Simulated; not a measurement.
# C₃H₄OS: an energy map over two coordinates

How does the energy of C₃H₄OS, SMILES OCC#CS change over two coordinates at once? A grid of runs gives the map.

Computed with an electronic-structure code. Level: RKS PBE0-D4/def2-TZVP.

## Step 1: Where the work starts

SMILES `OCC#CS`, 9 atoms, charge 0, spin multiplicity 1.

Atoms are counted from 1 here; the program's logs count them from 0.

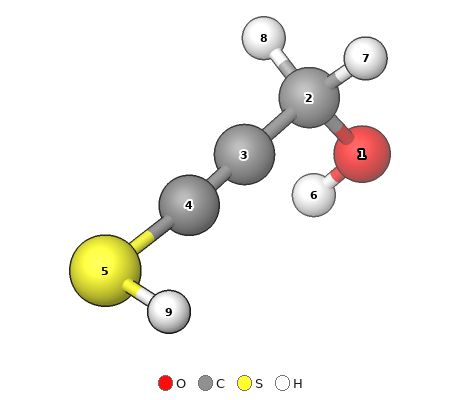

Start geometry, drawn with oxygen red, carbon grey, sulfur yellow, hydrogen white; atoms are numbered from 1 in the order of the file.

Coordinates:

```
atom     x (Å)     y (Å)     z (Å)
  O1  -0.74216  -2.01845  -0.17329
  C2   0.43714  -1.23487  -0.27043
  C3   0.24866   0.19602  -0.03305
  C4   0.03367   1.39558   0.14036
  S5  -0.23553   3.06044   0.24114
  H6  -1.40930  -1.59297  -0.74388
  H7   1.14650  -1.64792   0.48007
  H8   0.94596  -1.35270  -1.26227
  H9  -0.33643   3.14857   1.60416
```

This geometry comes from a loose relaxation at PBE in a small basis, which is not shown.

## Step 2: The minimum at this level

Input file input.yaml:

```yaml
crystal:
  periodic: [false, false, false]
  atoms:
    - { symbol: O, position_ang: [-0.742163, -2.018455, -0.173292] }
    - { symbol: C, position_ang: [0.437136, -1.234865, -0.270426] }
    - { symbol: C, position_ang: [0.248656, 0.196018, -0.033047] }
    - { symbol: C, position_ang: [0.033668, 1.395578, 0.140356] }
    - { symbol: S, position_ang: [-0.235532, 3.060442, 0.241144] }
    - { symbol: H, position_ang: [-1.409297, -1.59297, -0.743883] }
    - { symbol: H, position_ang: [1.1465, -1.647919, 0.480066] }
    - { symbol: H, position_ang: [0.945965, -1.352702, -1.262273] }
    - { symbol: H, position_ang: [-0.336432, 3.148572, 1.604156] }
basis:
  gaussian: { orbitals: def2-TZVP }
hamiltonian:
  xc: pbe0
  dispersion: d4
output:
  forces: true
relax:
  f_tol: 0.003
  max_steps: 120
```

On the command line:

```bash
$ dft run input.yaml --threads 1 --pin off --max-ram 2560MiB --backend cpu --events-out ev --progress --plain --runs-dir out
```

The program printed (excerpt; [...] marks lines left out):

```text
Warning: RAYON_NUM_THREADS=1 ignored (pool sized by the plan → 1); use --threads N
[...]
Functional definition: PBE0
[...]
1138 factors; their error is unknown
[...]
mean field -16048.82993300 eV, -589.7836217501 hartree, gradient 2.6e-5 eV, S^2 0.000000; 0 other end points of the search recorded, 0 dependent functions left out
[...]
reference -16048.82996199 eV, -589.7836228153 hartree; 23, 23 occupied and 162, 162 virtual orbitals, 1138 factors
relax step   1: F+E_penalty+E_count = -16048.96636293 eV  Δ(F+E_penalty+E_count) = +0.000e0 eV  max|allowed force component| = 1.803e0 eV/Å  Δτ_max = 0.0000 Å  (31 SCF iters, accepted)
[...]
relax step   4: F+E_penalty+E_count = -16049.02824922 eV  Δ(F+E_penalty+E_count) = -2.790e-4 eV  max|allowed force component| = 3.018e-2 eV/Å  Δτ_max = 0.0052 Å  (35 SCF iters, accepted)
[...]
relax step   7: F+E_penalty+E_count = -16049.02856597 eV  Δ(F+E_penalty+E_count) = -3.873e-5 eV  max|allowed force component| = 1.255e-2 eV/Å  Δτ_max = 0.0076 Å  (34 SCF iters, accepted)
[...]
relax step  10: F+E_penalty+E_count = -16049.02856763 eV  Δ(F+E_penalty+E_count) = +7.875e-6 eV  max|allowed force component| = 3.998e-2 eV/Å  Δτ_max = 0.0018 Å  (35 SCF iters, rejected (line search))
[...]
relax step  11: F+E_penalty+E_count = -16049.02857875 eV  Δ(F+E_penalty+E_count) = -3.246e-6 eV  max|allowed force component| = 8.137e-3 eV/Å  Δτ_max = 0.0008 Å  (35 SCF iters, accepted)
[...]
relax step  12: F+E_penalty+E_count = -16049.02857941 eV  Δ(F+E_penalty+E_count) = -6.596e-7 eV  max|allowed force component| = 3.473e-4 eV/Å  Δτ_max = 0.0009 Å  (35 SCF iters, accepted)
1138 factors; their error is unknown
mean field -16048.89095966 eV, -589.7858644384 hartree, gradient 1.6e-5 eV, S^2 0.000000; 1 other end points of the search recorded, 0 dependent functions left out
[...]
reference -16048.89098846 eV, -589.7858654970 hartree; 23, 23 occupied and 162, 162 virtual orbitals, 1138 factors
Total energy: -16049.02860821 eV, -589.7909229296 hartree
Atom 0 at    -0.728007    -2.001655    -0.194768 Å, force    -0.000315     0.000009     0.000049 eV/Å
Atom 1 at     0.445228    -1.219284    -0.268591 Å, force     0.000267    -0.000347     0.000074 eV/Å
Atom 2 at     0.231304     0.199642    -0.040468 Å, force    -0.000041     0.000321     0.000044 eV/Å
Atom 3 at     0.027064     1.377004     0.133547 Å, force     0.000117     0.000061    -0.000089 eV/Å
Atom 4 at    -0.250571     3.025643     0.242015 Å, force    -0.000056    -0.000018     0.000054 eV/Å
Atom 5 at    -1.404289    -1.572497    -0.725940 Å, force    -0.000088    -0.000124     0.000061 eV/Å
Atom 6 at     1.124095    -1.616457     0.490940 Å, force    -0.000065    -0.000068    -0.000222 eV/Å
Atom 7 at     0.946761    -1.342245    -1.239375 Å, force     0.000200     0.000196     0.000083 eV/Å
Atom 8 at    -0.303082     3.103549     1.585442 Å, force    -0.000017    -0.000030    -0.000053 eV/Å
Dipole moment:     0.029695     0.184619    -0.013587 e Å
```

Wall time 87 s (1 thread of Arm Neoverse V2, shared host); peak memory 0.39 GiB.

The steps of the relaxation:

```
step  energy from step 1 (eV)  largest force component (eV/Å)
   1                   0.0000                          1.8029
   2                  -0.0576                          0.2267
   3                  -0.0616                          0.1002
   4                  -0.0619                          0.0302
   5                  -0.0621                          0.0278
   6                  -0.0622                          0.0245
   7                  -0.0622                          0.0126
   8                  -0.0622                          0.0146
   9                  -0.0622                          0.0053
  10                  -0.0622                          0.0400
  11                  -0.0622                          0.0081
  12                  -0.0622                          0.0003
```

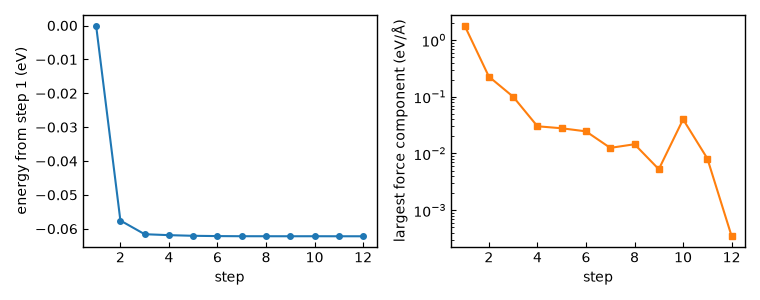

Energy and largest force along the relaxation.

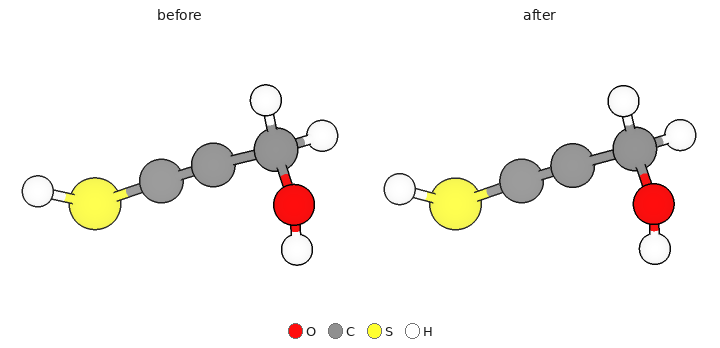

Before and after, at one scale.

Bond lengths before and after, largest changes first:

```
 bond  before (Å)  after (Å)  change (Å)
C3–C4       1.231      1.208      -0.023
S5–H9       1.370      1.347      -0.023
C2–H8       1.121      1.100      -0.021
C2–H7       1.112      1.093      -0.019
O1–H6       0.976      0.961      -0.014
C4–S5       1.689      1.675      -0.014
C2–C3       1.463      1.453      -0.010
O1–C2       1.419      1.412      -0.007
```

## Step 3: Plan of the scan

First coordinate, angle C2–C3–C4 (carried through 180): 9 values from 140 to 220 °. Second coordinate, change of the bonds C3–C2, C3–C4, all alike: 9 values from −0.146 to 0.226 Å.

Nothing else is relaxed (all other coordinates rigid). Energies count from the relaxed molecule at the same level. Points are written as (first, second).

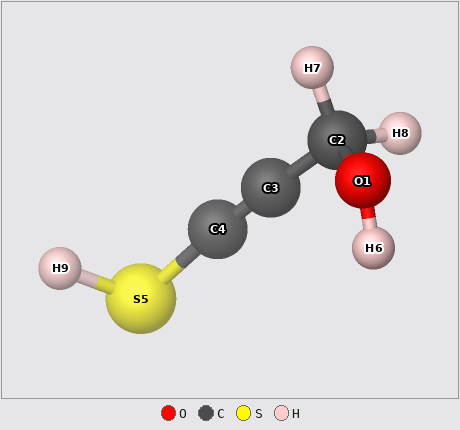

The geometry at (180°, −0.146 Å).

Of the runs on the grid, 3 are shown in the steps below; the others differ only in the two coordinates.

## Step 4: Grid point (180°, −0.146 Å)

Input file input.yaml:

```yaml
crystal:
  periodic: [false, false, false]
  atoms:
    - { symbol: O, position_ang: [-0.775573, -1.846581, -0.169837] }
    - { symbol: C, position_ang: [0.407254, -1.079022, -0.246041] }
    - { symbol: C, position_ang: [0.231304, 0.199642, -0.040468] }
    - { symbol: C, position_ang: [0.03845, 1.232312, 0.112131] }
    - { symbol: S, position_ang: [-0.260109, 2.87733, 0.220017] }
    - { symbol: H, position_ang: [-1.447478, -1.408948, -0.699646] }
    - { symbol: H, position_ang: [1.082609, -1.484708, 0.512121] }
    - { symbol: H, position_ang: [0.905239, -1.208266, -1.217835] }
    - { symbol: H, position_ang: [-0.316311, 2.954552, 1.563334] }
basis:
  gaussian: { orbitals: def2-TZVP }
hamiltonian:
  xc: pbe0
  dispersion: d4
output:
  forces: true
```

On the command line:

```bash
$ dft run input.yaml --threads 1 --pin off --max-ram 2560MiB --backend cpu --events-out ev --progress --plain --runs-dir out
```

The program printed (excerpt; [...] marks lines left out):

```text
Warning: RAYON_NUM_THREADS=1 ignored (pool sized by the plan → 1); use --threads N
[...]
[... 1 set-up line as earlier in the session ...]
[...]
1138 factors; their error is unknown
[...]
mean field -16046.92421568 eV, -589.7135879302 hartree, gradient 2.7e-5 eV, S^2 0.000000; 0 other end points of the search recorded, 0 dependent functions left out
[...]
reference -16046.92424434 eV, -589.7135889836 hartree; 23, 23 occupied and 162, 162 virtual orbitals, 1138 factors
Total energy: -16047.06915336 eV, -589.7189142920 hartree
Atom 0 at    -0.775573    -1.846581    -0.169837 Å, force    -0.290117    -0.440729    -0.021660 eV/Å
Atom 1 at     0.407254    -1.079022    -0.246041 Å, force     1.248873    -6.379817    -1.063362 eV/Å
Atom 2 at     0.231304     0.199642    -0.040468 Å, force     2.994797   -15.232235    -2.130651 eV/Å
Atom 3 at     0.038450     1.232312     0.112131 Å, force    -4.077600    22.335605     3.272859 eV/Å
Atom 4 at    -0.260109     2.877330     0.220017 Å, force    -0.064444     0.339629     0.091782 eV/Å
Atom 5 at    -1.447478    -1.408948    -0.699646 Å, force    -0.000432     0.014126     0.014456 eV/Å
Atom 6 at     1.082609    -1.484708     0.512121 Å, force     0.079663    -0.306352    -0.047915 eV/Å
Atom 7 at     0.905239    -1.208266    -1.217835 Å, force     0.104246    -0.324350    -0.069776 eV/Å
Atom 8 at    -0.316311     2.954552     1.563334 Å, force     0.005014    -0.005877    -0.045733 eV/Å
Dipole moment:     0.042289     0.176291    -0.011854 e Å
```

It took 6.5 s on 1 thread of Arm Neoverse V2, shared host; peak memory 0.38 GiB.

On the map this point reads 45.2 kcal/mol.

## Step 5: The run at (180°, −0.007 Å)

Input file input.yaml:

```yaml
crystal:
  periodic: [false, false, false]
  atoms:
    - { symbol: O, position_ang: [-0.75686, -1.98257, -0.1917] }
    - { symbol: C, position_ang: [0.425967, -1.21501, -0.267904] }
    - { symbol: C, position_ang: [0.231304, 0.199642, -0.040468] }
    - { symbol: C, position_ang: [0.013198, 1.367531, 0.132112] }
    - { symbol: S, position_ang: [-0.285362, 3.012549, 0.239998] }
    - { symbol: H, position_ang: [-1.428765, -1.544936, -0.721509] }
    - { symbol: H, position_ang: [1.101321, -1.620697, 0.490258] }
    - { symbol: H, position_ang: [0.923951, -1.344254, -1.239698] }
    - { symbol: H, position_ang: [-0.341563, 3.08977, 1.583315] }
basis:
  gaussian: { orbitals: def2-TZVP }
hamiltonian:
  xc: pbe0
  dispersion: d4
output:
  forces: true
```

On the command line:

```bash
$ dft run input.yaml --threads 1 --pin off --max-ram 2560MiB --backend cpu --events-out ev --progress --plain --runs-dir out
```

The program printed (excerpt; [...] marks lines left out):

```text
Warning: RAYON_NUM_THREADS=1 ignored (pool sized by the plan → 1); use --threads N
[...]
[... 1 set-up line as earlier in the session ...]
[...]
1138 factors; their error is unknown
[...]
mean field -16048.88656928 eV, -589.7857030951 hartree, gradient 6.3e-5 eV, S^2 0.000000; 0 other end points of the search recorded, 0 dependent functions left out
[...]
reference -16048.88659817 eV, -589.7857041566 hartree; 23, 23 occupied and 162, 162 virtual orbitals, 1138 factors
Total energy: -16049.02468304 eV, -589.7907786822 hartree
Atom 0 at    -0.756860    -1.982570    -0.191700 Å, force    -0.013464    -0.013896    -0.000159 eV/Å
Atom 1 at     0.425967    -1.215010    -0.267904 Å, force     0.074221    -0.187321    -0.030826 eV/Å
Atom 2 at     0.231304     0.199642    -0.040468 Å, force     0.044097    -0.491316    -0.068337 eV/Å
Atom 3 at     0.013198     1.367531     0.132112 Å, force    -0.121137     0.709119     0.103098 eV/Å
Atom 4 at    -0.285362     3.012549     0.239998 Å, force     0.005016     0.017538     0.004842 eV/Å
Atom 5 at    -1.428765    -1.544936    -0.721509 Å, force    -0.000548     0.001876     0.001131 eV/Å
Atom 6 at     1.101321    -1.620697     0.490258 Å, force     0.004601    -0.017819    -0.005418 eV/Å
Atom 7 at     0.923951    -1.344254    -1.239698 Å, force     0.006229    -0.017784    -0.001940 eV/Å
Atom 8 at    -0.341563     3.089770     1.583315 Å, force     0.000986    -0.000396    -0.002392 eV/Å
Dipole moment:     0.026595     0.183330    -0.013513 e Å
```

Wall time 6.3 s (1 thread of Arm Neoverse V2, shared host); peak memory 0.38 GiB.

Energy on the map's scale: 0.09 kcal/mol.

## Step 6: The run at (180°, 0.180 Å)

Input file input.yaml:

```yaml
crystal:
  periodic: [false, false, false]
  atoms:
    - { symbol: O, position_ang: [-0.731685, -2.165518, -0.221113] }
    - { symbol: C, position_ang: [0.451142, -1.397959, -0.297317] }
    - { symbol: C, position_ang: [0.231304, 0.199642, -0.040468] }
    - { symbol: C, position_ang: [-0.020775, 1.549444, 0.158994] }
    - { symbol: S, position_ang: [-0.319334, 3.194461, 0.266879] }
    - { symbol: H, position_ang: [-1.403591, -1.727885, -0.750922] }
    - { symbol: H, position_ang: [1.126496, -1.803645, 0.460845] }
    - { symbol: H, position_ang: [0.949126, -1.527203, -1.269111] }
    - { symbol: H, position_ang: [-0.375536, 3.271683, 1.610197] }
basis:
  gaussian: { orbitals: def2-TZVP }
hamiltonian:
  xc: pbe0
  dispersion: d4
output:
  forces: true
```

On the command line:

```bash
$ dft run input.yaml --threads 1 --pin off --max-ram 2560MiB --backend cpu --events-out ev --progress --plain --runs-dir out
```

The program printed (excerpt; [...] marks lines left out):

```text
Warning: RAYON_NUM_THREADS=1 ignored (pool sized by the plan → 1); use --threads N
[...]
[... 1 set-up line as earlier in the session ...]
[...]
1138 factors; their error is unknown
[...]
mean field -16047.30739321 eV, -589.7276694448 hartree, gradient 4.7e-5 eV, S^2 0.000000; 0 other end points of the search recorded, 0 dependent functions left out
[...]
reference -16047.30742236 eV, -589.7276705161 hartree; 23, 23 occupied and 162, 162 virtual orbitals, 1138 factors
Total energy: -16047.43668350 eV, -589.7324207755 hartree
Atom 0 at    -0.731685    -2.165518    -0.221113 Å, force     0.455066     0.589236     0.060359 eV/Å
Atom 1 at     0.451142    -1.397959    -0.297317 Å, force    -0.754075     2.257322     0.430545 eV/Å
Atom 2 at     0.231304     0.199642    -0.040468 Å, force    -1.455356     7.339157     0.996081 eV/Å
Atom 3 at    -0.020775     1.549444     0.158994 Å, force     1.909040   -10.524932    -1.539794 eV/Å
Atom 4 at    -0.319334     3.194461     0.266879 Å, force     0.095941    -0.412525    -0.105559 eV/Å
Atom 5 at    -1.403591    -1.727885    -0.750922 Å, force    -0.009711    -0.015485    -0.049466 eV/Å
Atom 6 at     1.126496    -1.803645     0.460845 Å, force    -0.093415     0.338558     0.089173 eV/Å
Atom 7 at     0.949126    -1.527203    -1.269111 Å, force    -0.138622     0.402524     0.049828 eV/Å
Atom 8 at    -0.375536     3.271683     1.610197 Å, force    -0.008868     0.026146     0.068834 eV/Å
Dipole moment:     0.006376     0.144127    -0.025351 e Å
```

Wall time 6.2 s (1 thread of Arm Neoverse V2, shared host); peak memory 0.37 GiB.

On the map this point reads 36.7 kcal/mol.

## Step 7: Energy over the grid

81 points were computed. Energies in kcal/mol, from the relaxed molecule at the same level:

```
change of the bonds C3–C2, C3–C4, all alike (Å) ↓, angle C2–C3–C4 (carried through 180) (°) →   140   150   160   170   180   190   200   210   220
                                                                                        0.226  52.2  52.6  53.1  53.4  53.4  53.1  52.6  52.0  51.7
                                                                                        0.180  37.3  37.0  36.9  36.8  36.7  36.6  36.5  36.6  37.2
                                                                                        0.133  24.2  23.1  22.4  22.0  21.8  21.9  22.3  23.0  24.5
                                                                                        0.086  14.1  12.2  10.9  10.2   9.9  10.2  11.0  12.5  14.9
                                                                                        0.040   8.3   5.6   3.7   2.6   2.3   2.8   4.1   6.3   9.6
                                                                                       −0.007   8.0   4.3   1.9   0.5   0.1   0.8   2.5   5.5   9.9
                                                                                       −0.053  14.8  10.2   7.1   5.4   4.9   5.9   8.1  11.8  17.3
                                                                                       −0.100  31.2  25.6  21.9  19.8  19.3  20.4  23.2  27.8  34.3
                                                                                       −0.146  59.2  52.7  48.2  45.7  45.2  46.6  49.9  55.3  63.1
```

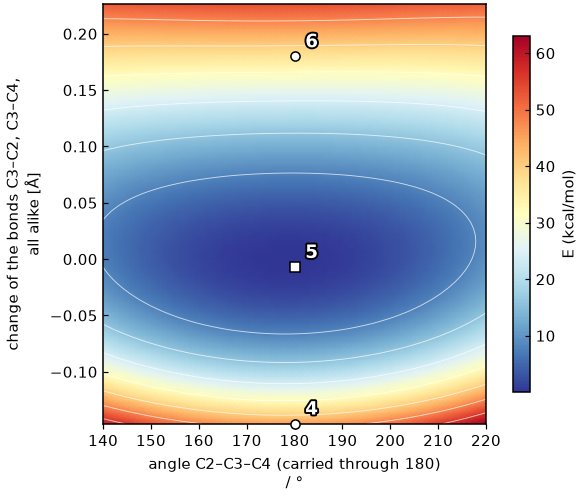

The map; numbers mark the steps of this session that print a point's run. Drawn: a smooth colour map.

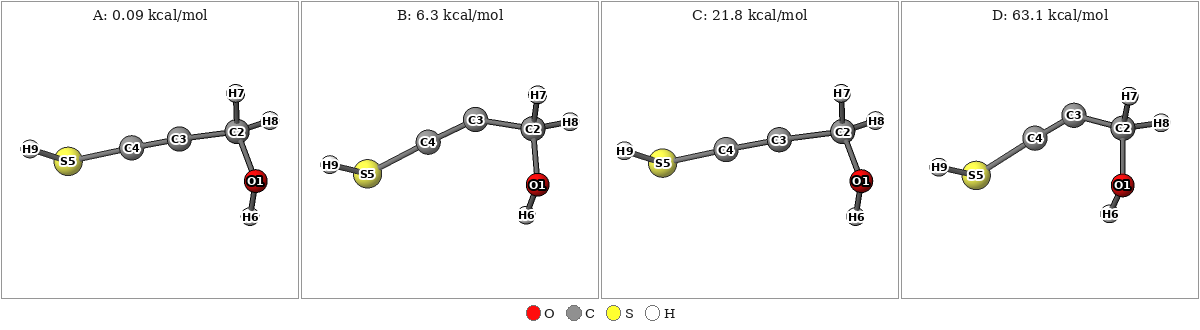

Structures on the grid, at one scale: A at (180°, −0.007 Å); B at (210°, 0.040 Å); C at (180°, 0.133 Å); D at (220°, −0.146 Å).

The dipole moment (D) at each point:

| change of the bonds C3–C2, C3–C4, all alike (Å) ↓, angle C2–C3–C4 (carried through 180) (°) → | 140 | 150 | 160 | 170 | 180 | 190 | 200 | 210 | 220 |
| --- | --- | --- | --- | --- | --- | --- | --- | --- | --- |
| 0.226 | 1.72 | 1.34 | 1.00 | 0.74 | 0.60 | 0.64 | 0.84 | 1.13 | 1.46 |
| 0.180 | 1.73 | 1.38 | 1.07 | 0.84 | 0.70 | 0.72 | 0.87 | 1.12 | 1.42 |
| 0.133 | 1.74 | 1.41 | 1.12 | 0.91 | 0.78 | 0.78 | 0.90 | 1.12 | 1.39 |
| 0.086 | 1.74 | 1.42 | 1.16 | 0.96 | 0.84 | 0.83 | 0.93 | 1.11 | 1.36 |
| 0.040 | 1.72 | 1.42 | 1.17 | 0.98 | 0.88 | 0.86 | 0.94 | 1.10 | 1.33 |
| −0.007 | 1.70 | 1.41 | 1.17 | 0.99 | 0.89 | 0.88 | 0.95 | 1.09 | 1.30 |
| −0.053 | 1.67 | 1.38 | 1.15 | 0.99 | 0.89 | 0.88 | 0.94 | 1.08 | 1.28 |
| −0.100 | 1.64 | 1.35 | 1.13 | 0.97 | 0.89 | 0.88 | 0.94 | 1.08 | 1.26 |
| −0.146 | 1.61 | 1.32 | 1.10 | 0.95 | 0.87 | 0.87 | 0.94 | 1.07 | 1.26 |

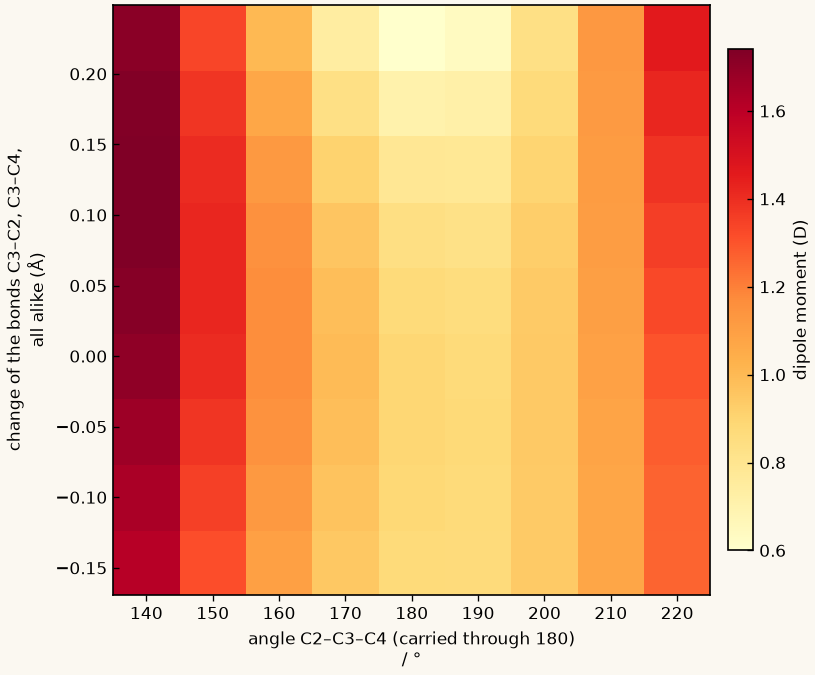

The dipole moment over the grid. In the figure: one coloured cell a grid point.

On the same grid, largest force on an atom (eV/Å):

```csv
"change of the bonds C3–C2, C3–C4, all alike (Å) ↓, angle C2–C3–C4 (carried through 180) (°) →",140,150,160,170,180,190,200,210,220
0.226,10.3,11.0,11.5,11.8,11.9,11.8,11.3,10.7,9.9
0.180,9.2,9.9,10.4,10.7,10.8,10.6,10.2,9.6,8.9
0.133,7.6,8.3,8.8,9.1,9.1,9.0,8.6,8.0,7.2
0.086,5.2,5.9,6.4,6.7,6.7,6.6,6.2,5.6,4.9
0.040,2.8,2.8,3.2,3.5,3.6,3.4,3.0,2.6,2.6
−0.007,2.2,1.6,1.1,0.8,0.7,0.9,1.3,1.9,2.7
−0.053,7.8,7.1,6.6,6.3,6.3,6.4,6.8,7.4,8.2
−0.100,15.2,14.4,14.0,13.7,13.6,13.8,14.2,14.8,15.6
−0.146,24.5,23.8,23.3,23.0,22.9,23.1,23.5,24.1,24.9
```

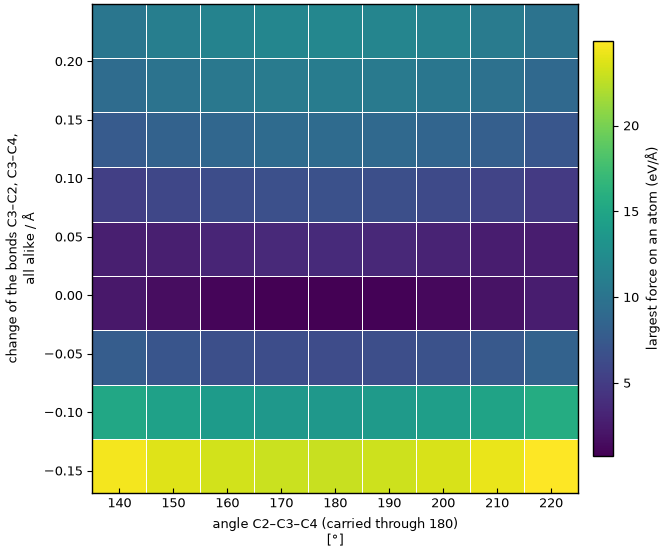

The largest force on an atom over the grid. Drawn: one coloured cell a grid point.

## Step 8: What came out

```
                       quantity                                                                         value
                   lowest point                                               (180°, −0.007 Å), 0.09 kcal/mol
         highest computed point                              (220°, −0.146 Å), 63.0 kcal/mol above the lowest
              dipole moment (D)  0.60 at (180°, 0.226 Å) to 1.74 at (140°, 0.133 Å); 0.89 at the lowest point
largest force on an atom (eV/Å)  0.7 at (180°, −0.007 Å) to 24.9 at (220°, −0.146 Å); 0.7 at the lowest point
        time for the whole task                                               10 min on 1 thread, shared host
```

**Reading.** The lowest computed point is at (180°, −0.007 Å), 0.09 kcal/mol from the relaxed molecule at the same level. The grid is coarse, so the true minimum lies between grid points and may sit elsewhere than the lowest one. It is the only kind of minimum in the scanned range. The highest computed point, (220°, −0.146 Å), lies 63.0 kcal/mol above the lowest. Round the minimum the two coordinates are nearly uncoupled.
